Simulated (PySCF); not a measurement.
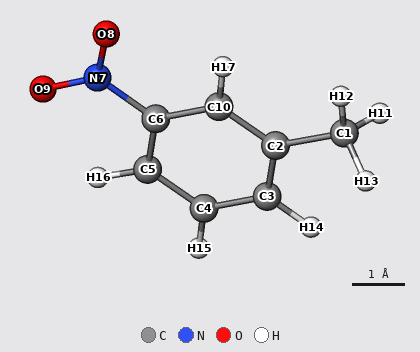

The structure as given in the input (ball-and-stick view, seen at a tilt; atoms are numbered from 1 in the order of the input). Bond lengths as drawn: C–C 1.38 to 1.50 Å, C–H 1.08 to 1.09 Å, C–N 1.44 Å and N–O 1.21 Å.

# NMR shielding calculation of C7H7NO2

C7H7NO2 (3-Nitrotoluene), SMILES Cc1cccc([N+](=O)[O-])c1, computed with GIAO PBE0/pcSseg-1 NMR shielding, non-relativistic, gas phase (PySCF 2.14.0).

The geometry comes from this level: GFN2-xTB. Figures and captions count atoms from 1; the log counts them from 0 in places.

## The input
```
{"job": {"kind": "nmr", "xc": "PBE0", "basis": "pcSseg-1"}, "charge": 0, "multiplicity": 1}
C     -2.421639    -0.693747     0.260730
C     -1.062789    -0.094824     0.079200
C     -0.923099     1.261724    -0.208161
C      0.324213     1.834224    -0.392085
C      1.465473     1.060190    -0.293212
C      1.329473    -0.291470    -0.005535
N      2.507812    -1.114144     0.102708
O      2.354574    -2.289240     0.362101
O      3.584469    -0.583805    -0.072286
C      0.080650    -0.870843     0.181409
H     -2.968106    -0.671345    -0.681582
H     -2.352709    -1.724807     0.595749
H     -2.994920    -0.123931     0.989606
H     -1.809052     1.874431    -0.288364
H      0.406954     2.887216    -0.612667
H      2.450180     1.478144    -0.431490
H      0.021517    -1.925741     0.403968
```

The first line tells a small driver script what to run in PySCF; the rest is the geometry in Å.

Launch command:
```bash
OMP_NUM_THREADS=1 python <driver script> task.json out
```

## The program's output
```
coarse grid: 15176 points
cycle   1  E = -475.1496714309  dE =  2.233e+00  |g| = 1.175e+00  |ddm| = 4.272e+00
cycle   2  E = -474.6183868350  dE =  5.313e-01  |g| = 2.170e+00  |ddm| = 2.239e+00
cycle   3  E = -475.3967896232  dE = -7.784e-01  |g| = 1.434e-01  |ddm| = 1.500e+00
cycle   4  E = -475.3985914905  dE = -1.802e-03  |g| = 1.141e-01  |ddm| = 2.488e-01
cycle   5  E = -475.4018649626  dE = -3.273e-03  |g| = 2.789e-02  |ddm| = 1.284e-01
cycle   6  E = -475.4020568465  dE = -1.919e-04  |g| = 5.100e-03  |ddm| = 3.000e-02
cycle   7  E = -475.4020610446  dE = -4.198e-06  |g| = 3.193e-03  |ddm| = 6.397e-03
cycle   8  E = -475.4020626227  dE = -1.578e-06  |g| = 1.414e-03  |ddm| = 3.306e-03
final grid: 149472 points
cycle   9  E = -475.4812216535  dE = -2.517e-05  |g| = 1.410e-02  |ddm| = 5.967e-02
cycle  10  E = -475.4811495305  dE =  7.212e-05  |g| = 2.452e-02  |ddm| = 3.211e-02
cycle  11  E = -475.4812568072  dE = -1.073e-04  |g| = 4.524e-03  |ddm| = 2.048e-02
cycle  12  E = -475.4812607407  dE = -3.933e-06  |g| = 1.070e-03  |ddm| = 4.073e-03
cycle  13  E = -475.4812609453  dE = -2.046e-07  |g| = 2.222e-04  |ddm| = 8.547e-04
cycle  14  E = -475.4812609541  dE = -8.862e-09  |g| = 9.496e-05  |ddm| = 3.248e-04
cycle  15  E = -475.4812609564  dE = -2.266e-09  |g| = 2.564e-05  |ddm| = 1.137e-04
cycle  16  E = -475.4812609565  dE = -1.456e-10  |g| = 8.463e-06  |ddm| = 3.027e-05
```

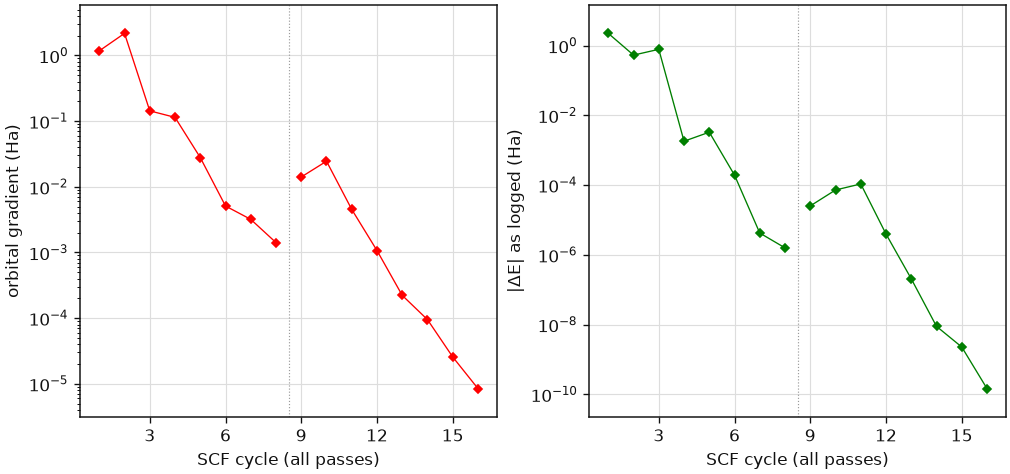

Convergence of the self-consistent field: orbital gradient and size of the energy change against the SCF cycle. The dotted line marks the change from a coarse to the final integration grid. The first 8 cycles use a coarse grid, the final grid takes over at cycle 9, and the field converges after 16 cycles in all.

```
converged SCF energy = -475.4812609565

GIAO shielding tensors (ppm)
atom      isotropic    diamagn.    paramagn.     s11        s22        s33       span
  0 C      163.176     244.587     -81.411    142.957    157.232    189.338     46.381
  1 C       41.711     262.221    -220.511    -57.536      7.296    175.372    232.908
  2 C       45.116     252.448    -207.332    -63.824     31.609    167.563    231.387
  3 C       52.816     255.607    -202.791    -54.444     36.478    176.414    230.858
  4 C       57.842     253.874    -196.032    -33.554     25.635    181.445    214.999
  5 C       35.851     256.341    -220.490    -46.433     40.782    113.203    159.636
  6 N     -127.696     310.913    -438.609   -272.321   -168.717     57.949    330.271
  7 O     -287.137     398.318    -685.455   -637.090   -434.245    209.924    847.014
  8 O     -289.603     396.923    -686.527   -640.770   -436.443    208.403    849.173
  9 C       54.949     253.360    -198.410    -33.440     33.408    164.881    198.321
 10 H       28.878      27.714       1.164     24.670     27.112     34.853     10.182
 11 H       29.390      29.160       0.230     24.209     29.018     34.943     10.734
 12 H       28.962      27.900       1.061     24.226     27.847     34.811     10.585
 13 H       23.896      32.414      -8.518     20.486     22.651     28.550      8.064
 14 H       23.951      30.507      -6.556     20.442     24.593     26.818      6.376
 15 H       23.156      30.138      -6.982     19.131     24.055     26.281      7.151
 16 H       23.117      32.351      -9.234     18.825     22.764     27.763      8.938
```

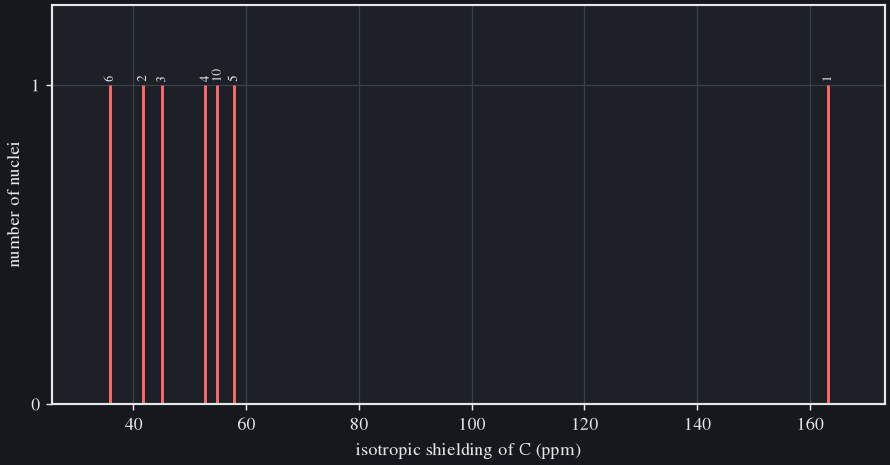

Isotropic shieldings of the carbon nuclei in this fixed geometry, labelled by atom number; shielding grows to the right, so chemical shift grows to the left. The least shielded is C6 (35.9 ppm), the most shielded C1 (163.2 ppm).

## Results in brief

- outcome: converged
- total energy: −475.481261 hartree
- HOMO: −7.82 eV
- LUMO: −2.48 eV
- dipole moment: 5.03 D
- isotropic shielding, C: 35.9 to 163.2 ppm
- isotropic shielding, N: −127.7 ppm
- isotropic shielding, O: −289.6 to −287.1 ppm
- isotropic shielding, H: 23.1 to 29.4 ppm
- hardware: 1 CPU thread, shared host
- wall time: 40 s
- peak memory: 0.92 GiB
